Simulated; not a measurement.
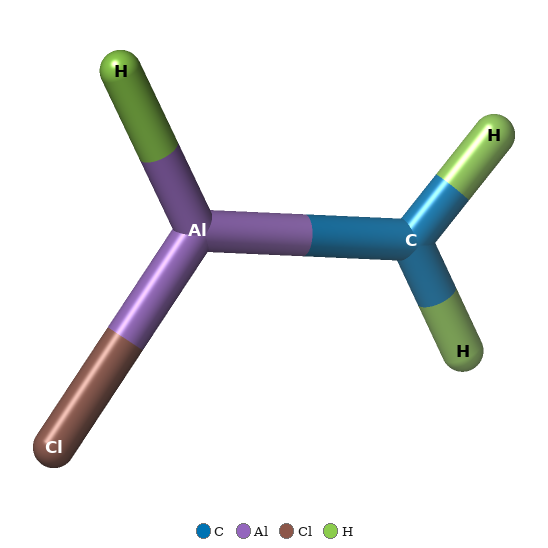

Charge 0, doublet. The geometry was computed by an optimisation with PBE0-D4/def2-TZVP. No frequency run is at hand to confirm it as a minimum. Level of theory: UKS PBE0-D4/def2-TZVPP.

Predict the main results.

The species is CH₃AlCl (`[CH2][AlH][Cl]`).
- HOMO energy (Kohn–Sham orbital): −7.54 eV
- ⟨S²⟩ of the determinant: 0.754

The PBE0-D4/def2-TZVPP run behind this (6 atoms in its input) took 2.4 s of wall time on 2 threads of Intel Xeon Platinum 8488C. The host was shared with other jobs. The program was a development build.
